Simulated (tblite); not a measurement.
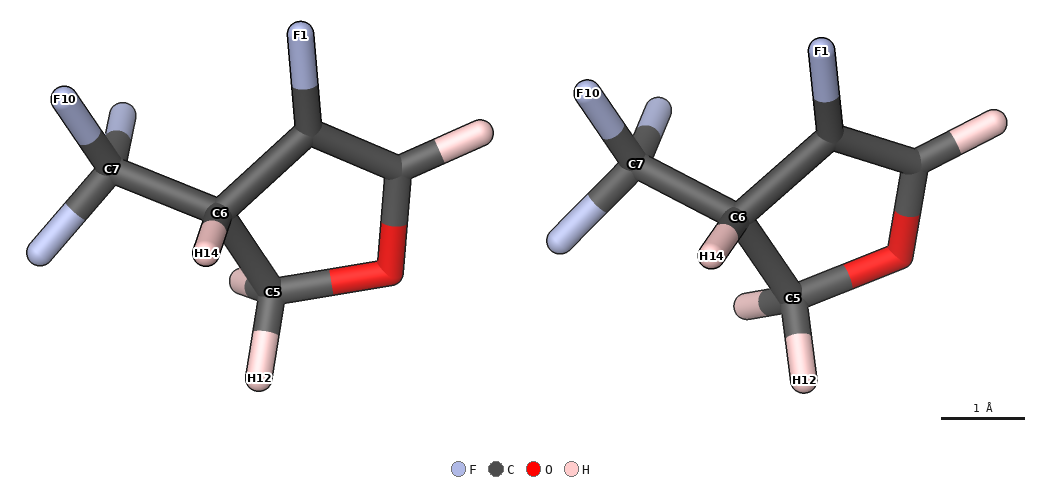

Two geometries of C$_{5}$H$_{4}$F$_{4}$O, drawn at one scale. One is the start of a relaxation, the other its converged end. Style: stick. Shown at a tilt.

All numbers below come from GFN2-xTB geometry optimisation, gas phase (tblite 0.8.0). 

> Which one is relaxed?

The right one is the relaxed one. The largest move after the best rigid fit is that of an H atom, 0.39 Å. By element the largest moves are H 0.39 Å, F 0.36 Å, O 0.35 Å, C 0.13 Å. Near-neighbour distances that change, for instance: C–C 1.474 → 1.510 Å, C–O 1.375 → 1.353 Å, C–C 1.510 → 1.530 Å, C–F 1.357 → 1.338 Å. Among the angles between lasting bonds that change: C–O–C 103.0° → 108.4°, F–C–C 125.3° → 121.8°, C–C–H 109.5° → 113.0°. Groups turn about C–C by about 25°, C–O by about 20°. After 43 geometry steps the energy has fallen by 16.6 kJ/mol.

Timing: the GFN2-xTB geometry optimisation behind this (14 atoms in its input) took 0.24 s on one thread of Arm Neoverse V2, with a peak memory of 0.18 GiB. The host was shared with other jobs, which can slow a run.
